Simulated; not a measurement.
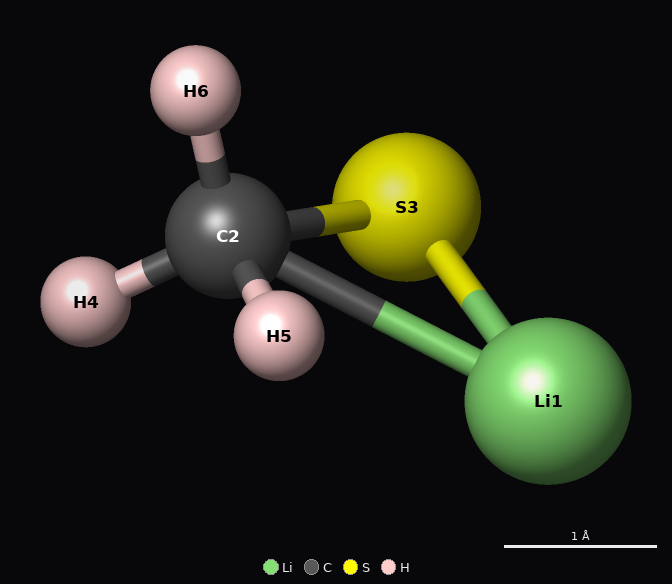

The view is orthographic, and the bar gives the scale. The computed structure is the end point of a PBE0-D4/def2-TZVP optimisation. No frequency run is at hand to confirm it as a minimum.

Reconstruct the coordinates (Å) as seen: x to the right, y up, z towards the viewer, origin at the mean of the atomic positions.

```xyz
6
CH3LiS
Li   1.70  -0.92   0.06
C   -0.41   0.17   0.07
S    0.77   0.36  -1.31
H   -1.35  -0.26  -0.27
H   -0.08  -0.49   0.90
H   -0.63   1.13   0.54
```

The PBE0-D4/def2-TZVP run behind this (6 atoms in its input) needed 13 s on 2 threads of Arm Neoverse V1. The host was shared, and the program was a development build.
